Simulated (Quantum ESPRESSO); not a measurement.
# The band structure of ZrSeS

A single layer of ZrSeS with a hexagonal cell, 3.0 Å from its lowest to its highest nuclei, with a = 3.748 Å in the plane. These bands were taken from a PBE calculation with spin–orbit coupling by Quantum ESPRESSO (a plane-wave cutoff of 1415 eV). Dots are the computed points. Zero is the top of the valence band.

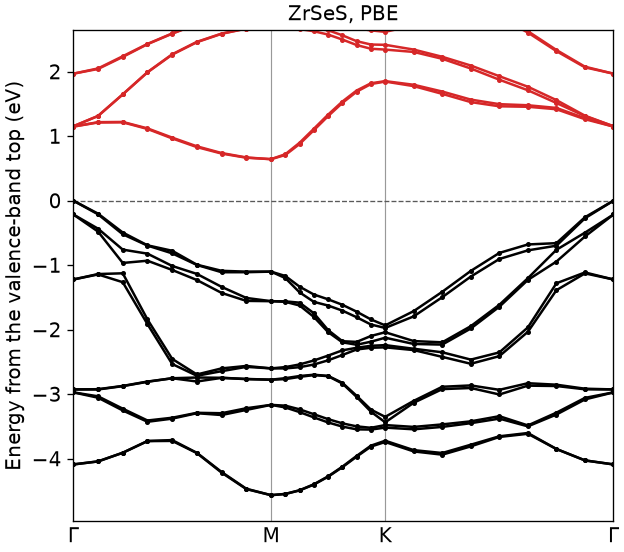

On the lines shown, the highest filled state is at Γ, the lowest empty one at M. That makes an indirect gap of 0.64 eV. Vertical transitions start at 1.15 eV, at Γ. Gaps from PBE tend to fall short of measured ones, often by a third or more.

```
point  highest filled (eV)  lowest empty (eV)  difference (eV)
    Γ                 0.00               1.15             1.15
    M                −1.10               0.64             1.74
    K                −1.93               1.85             3.78
```

Wall times in the study that this comes from, which may hold more runs than are used here (Quantum ESPRESSO's pw.x, PBE, spin-orbit, ZrSeS, 3 atoms, cutoff 104 Ry), all on 4 MPI ranks of Arm Neoverse V1, shared host:

| run | k-mesh | wall time |
| --- | --- | --- |
| SCF | 9×9×1 | 3.8 min |
| bands at fixed density | – | 2.1 min |

Each time is that of one step. Some steps read the files of earlier runs, which need not all be listed here.

[This study's Quantum ESPRESSO runs used version 7.5.]
